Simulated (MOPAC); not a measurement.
# Optimise calculation of C$_{2}$H$_{3}$BrClFSi

C$_{2}$H$_{3}$BrClFSi, set up with PM7, closed shell, dispersion built in (MOPAC 23.2.5).

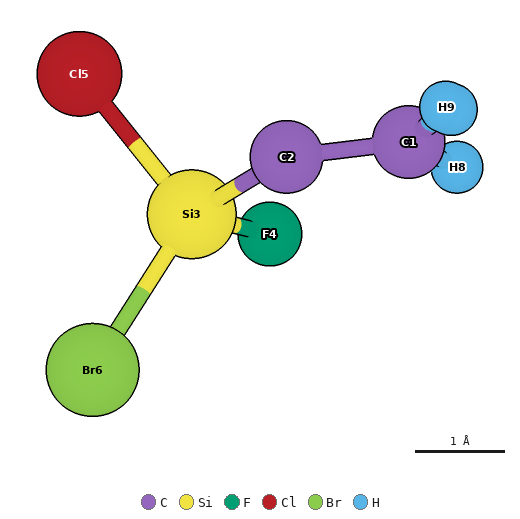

Fig. 1: The structure (ball-and-stick view, seen at a tilt; atoms are numbered from 1 in the order of the input).

**Input (input.mop)**
```
PM7 CYCLES=200 GNORM=0.2 AUX(PRECISION=9) THREADS=1
PM7 optimise

C 0.493600 1 -1.539500 1 0.488000 1
C 0.358400 1 -0.160700 1 0.542300 1
Si -0.526500 1 0.960300 1 -0.638700 1
F -1.018600 1 0.122200 1 -1.845700 1
Cl 0.977900 1 2.209500 1 -1.292400 1
Br -2.080500 1 2.086800 1 0.416200 1
H 1.013500 1 -2.052500 1 1.238200 1
H 0.024600 1 -2.052200 1 -0.332200 1
H 1.047871 1 -1.990920 1 1.266001 1
```

Hardware: 1 thread of Arm Neoverse N1, 98 GiB of memory available, shared host.

Launch command:
```bash
mopac input.mop
```

**What the program printed**
```
MOPAC v23.2.5
PM7 CALCULATION RESULTS

 *  PM7        - The PM7 Hamiltonian to be used
 *  THREADS=1  - MULTI-THREADING NOT USED
 *  CYCLES=    - DO A MAXIMUM OF 200 STEPS
 *  GNORM      - EXIT WHEN GRADIENT NORM DROPS BELOW 0.200
 *  AUX        - OUTPUT AUXILIARY INFORMATION
PM7 CYCLES=200 GNORM=0.2 AUX(PRECISION=9) THREADS=1
 PM7 optimise

   ATOM   CHEMICAL          X               Y               Z
  NUMBER   SYMBOL      (ANGSTROMS)     (ANGSTROMS)     (ANGSTROMS)

     1       C          0.49360000  *  -1.53950000  *   0.48800000  *
     2       C          0.35840000  *  -0.16070000  *   0.54230000  *
     3      Si         -0.52650000  *   0.96030000  *  -0.63870000  *
     4       F         -1.01860000  *   0.12220000  *  -1.84570000  *
     5      Cl          0.97790000  *   2.20950000  *  -1.29240000  *
     6      Br         -2.08050000  *   2.08680000  *   0.41620000  *
     7       H          1.01350000  *  -2.05250000  *   1.23820000  *
     8       H          0.02460000  *  -2.05220000  *  -0.33220000  *
     9       H          1.04787100  *  -1.99092000  *   1.26600100  *

          CARTESIAN COORDINATES

    NO.       ATOM           X           Y           Z

     1         C          0.4936     -1.5395      0.4880
     2         C          0.3584     -0.1607      0.5423
     3        Si         -0.5265      0.9603     -0.6387
     4         F         -1.0186      0.1222     -1.8457
     5        Cl          0.9779      2.2095     -1.2924
     6        Br         -2.0805      2.0868      0.4162
     7         H          1.0135     -2.0525      1.2382
     8         H          0.0246     -2.0522     -0.3322
     9         H          1.0479     -1.9909      1.2660

           Empirical Formula: C2 H3 Si F Cl Br  =     9 atoms

      MOLECULAR POINT GROUP   :   C1

      RHF CALCULATION, NO. OF DOUBLY OCCUPIED LEVELS = 18

          ATOMS     9 AND     7 ARE SEPARATED BY 0.0758 ANGSTROMS.

          TO CONTINUE CALCULATION SPECIFY "GEO-OK"

   NOTE THAT THE ATOM NUMBERS CORRESPOND TO THE 'CARTESIAN COORDINATES' ATOM LIST.

          GEOMETRY IN ERROR.  TO CONTINUE CALCULATION SPECIFY 'GEO-OK'.

 *                                                                            *
 *     Error and normal termination messages reported in this calculation     *
 *                                                                            *
 * ATOMS     9 AND     7 ARE SEPARATED BY 0.0758 ANGSTROMS.                   *
 * GEOMETRY IN ERROR.  TO CONTINUE CALCULATION SPECIFY 'GEO-OK'.              *
 * JOB ENDED NORMALLY                                                         *
 *                                                                            *

 TOTAL JOB TIME:             0.00 SECONDS

 == MOPAC DONE ==
```

**What the run reported**

```csv
quantity,value
outcome,refused by the program
```

**Diagnosis**

The program refused the input: “ATOMS     9 AND     7 ARE SEPARATED BY 0.0758 ANGSTROMS.”
